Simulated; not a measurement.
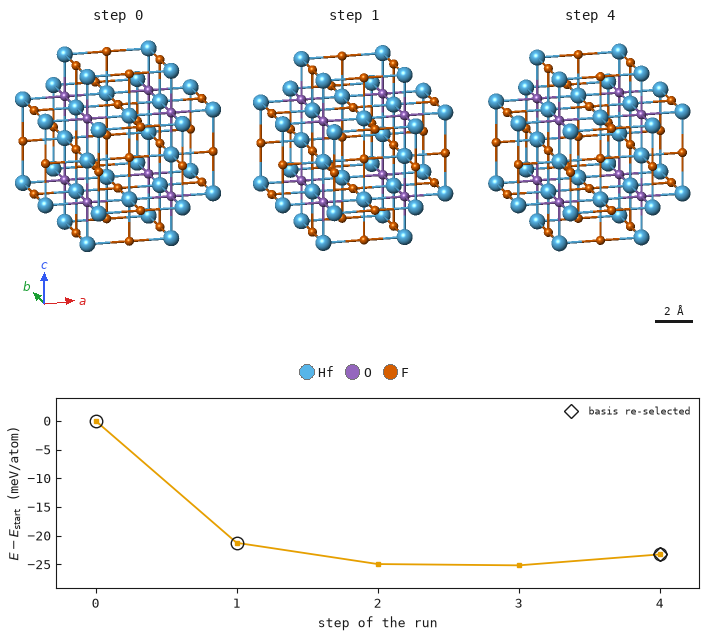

Frames of a relaxation of a crystal of Hf$_{3}$OF$_{3}$ (a generated structure, set up in Pm-3m) (coarse preliminary run), marked on the history of the run. A ball-and-stick model of the cell of the calculation, seen slightly off an axis.

Theory: DFT PBE, scalar-relativistic, plane waves, PAW.

The input:
```yaml
crystal:
  lattice:
    - [4.75868174, 0.0, 0.0]
    - [0.0, 4.75868174, 0.0]
    - [0.0, 0.0, 4.75868174]
  atoms:
    - { symbol: Hf, position: [0.5, 0.0, 0.0] }
    - { symbol: Hf, position: [0.0, 0.5, 0.0] }
    - { symbol: Hf, position: [0.0, 0.0, 0.5] }
    - { symbol: O, position: [0.0, 0.0, 0.0] }
    - { symbol: F, position: [0.0, 0.5, 0.5] }
    - { symbol: F, position: [0.5, 0.0, 0.5] }
    - { symbol: F, position: [0.5, 0.5, 0.0] }
basis:
  ecutwfc: 420
kpoints:
  mp_grid: { grid: [4, 4, 4] }
hamiltonian:
  xc: pbe
scf:
  occupations: { method: gaussian, width: 0.1 }
  lower_state_search: "off"
output:
  forces: true
  stress: true
  eigenvalues: true
relax:
  adjacent_minimum: "off"
  f_tol: 0.04
  max_steps: 70
  cell: { stress_tol: 0.4 }
```

Run as
```bash
dft run input.yaml --threads 1 --pin off --max-ram 2048MiB --backend cpu --events-out ev --progress --plain --runs-dir out
```

Describe the path.

Answer. The atoms keep their places relative to the cell (all moves are under 0.005 Å). The drawn cell changes as follows: a = b = c 4.759 → 4.658 Å (−2.1 %); the volume changes by −6.2 %. Among the contacts that change: Hf1–Hf2 3.365 → 3.294 Å, Hf1–O4 2.379 → 2.329 Å, Hf1–F6 2.379 → 2.329 Å. The space group stays Pm-3m (No. 221). After 3 accepted moves (4 points after the start) the energy has fallen by 23.3 meV per atom. All forces vanish by symmetry, so only the cell relaxes. The pressure goes from −7.05 to −0.28 GPa. At 1 point the geometry stayed and the basis and grid were re-selected for the new cell (energy shift of 1.9 meV per atom at most each time). Energy changes below include the shifts from bases selected anew. From step 0 to 1: volume −8.9 %, energy −21.2 meV per atom. From step 1 to 4: volume +3.0 %, energy −2.0 meV per atom.

```json
{"step": "0", "E − E(0), meV/atom": "0.00", "pressure, GPa": "-7.05", "volume, Å³/atom": "15.394", "note": ""}
{"step": "1", "E − E(0), meV/atom": "-21.24", "pressure, GPa": "4.07", "volume, Å³/atom": "14.020", "note": ""}
{"step": "2", "E − E(0), meV/atom": "-24.94", "pressure, GPa": "-0.45", "volume, Å³/atom": "14.493", "note": ""}
{"step": "3", "E − E(0), meV/atom": "-25.17", "pressure, GPa": "0.00", "volume, Å³/atom": "14.442", "note": ""}
{"step": "4", "E − E(0), meV/atom": "-23.26", "pressure, GPa": "-0.28", "volume, Å³/atom": "14.442", "note": "same geometry, new basis"}
```

Limits of the set-up: an odd number of electrons was run without spin polarisation, which fails if the electron would localise.

The PBE cell relaxation behind this (7 atoms in its input) took 19 s on one thread of AMD EPYC 7R43 (Zen 3), with a peak memory of 0.46 GiB. The host was shared, and the program was a development build.
